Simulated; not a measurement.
## Electronic structure of BF₂H₆NSi in real space

```xyz
11

B     0.0128    0.4669    0.3765
N    -0.1838   -0.1499    1.9068
H    -0.9552   -0.8345    1.8786
H     0.6848   -0.6417    2.1673
F     1.2811    0.0315    0.0389
F    -0.9757   -0.1833   -0.3388
Si   -0.1877    2.5055    0.4330
H    -1.5451    2.9239    0.9409
H     0.7992    3.1393    1.3824
H     0.0042    3.1657   -0.9003
H    -0.3935    0.5495    2.6317
```

Method: RKS LDA/def2-mTZVP.

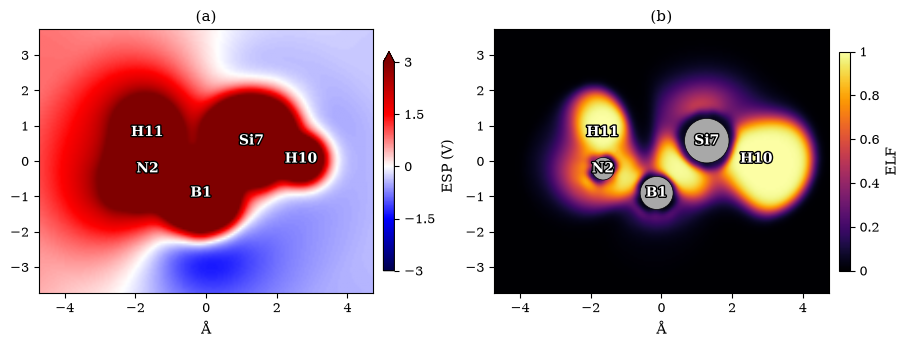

Figure 1. (a) molecular electrostatic potential; (b) ELF on the plane of atoms B1, Si7 and H10. Grey discs cover the atomic cores in the ELF map.

Question: Describe what can be read from this map.

Answer: Atoms in the plane: B, N, Si and H. B–N (1.66 Å): the ELF peaks at about 0.95 between the atoms, as expected for a shared but strongly polarised pair. Si–B (2.05 Å): the ELF peaks at about 1 between the atoms; a shared electron pair. N–H (1.03 Å): the ELF climbs to about 1 towards the hydrogen, as it does in any bond to H; a covalent bond by its length. Si–H (1.50 Å): the ELF climbs to about 1 towards the hydrogen. In this plane, outside the dense part of the molecule, the potential is most negative (−1.3 V) near F5, which lies off the plane.

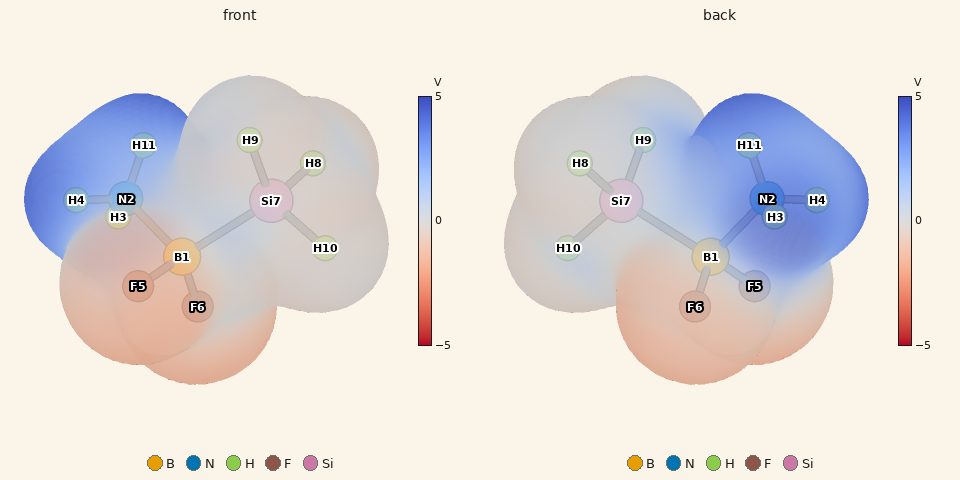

Figure 2. The electrostatic potential painted on the density surface at 0.004 e/bohr³, seen from the front and from behind; red is negative and blue positive.

Question: Describe the electrostatic potential map.

Answer: The most negative region (about −1.6 V, or −37 kcal/mol for a unit charge) lies over F5 and F6, the most positive (about +4.1 V, or +95 kcal/mol for a unit charge) over H11.

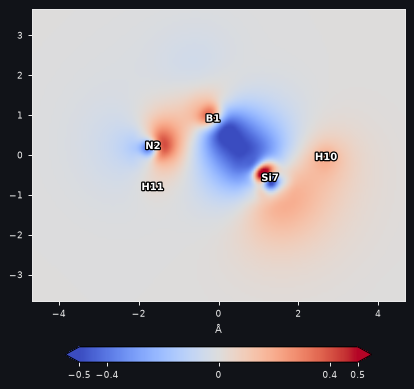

Figure 3. The HOMO on the plane of atoms N2, B1 and Si7 (values in Å⁻³ᐟ²; the overall sign is arbitrary).

Question: What is the character of this orbital?

Answer: It lies mainly on Si7 (about 35 %), B1 (about 25 %), F5 (about 10 %) and F6 (about 10 %). Its energy is −6.18 eV.

Run time: the LDA/def2-mTZVP relaxation behind this (11 atoms in its input) needed 11 s of wall time on 4 threads of Arm Neoverse V1, with a peak memory of 0.15 GiB. The command was `dft run input.yaml --threads 4 --pin off --max-ram 5120MiB --backend cpu --events-out ev --progress --plain --runs-dir out`. The host was shared, so the time is rough. The program was a development build.
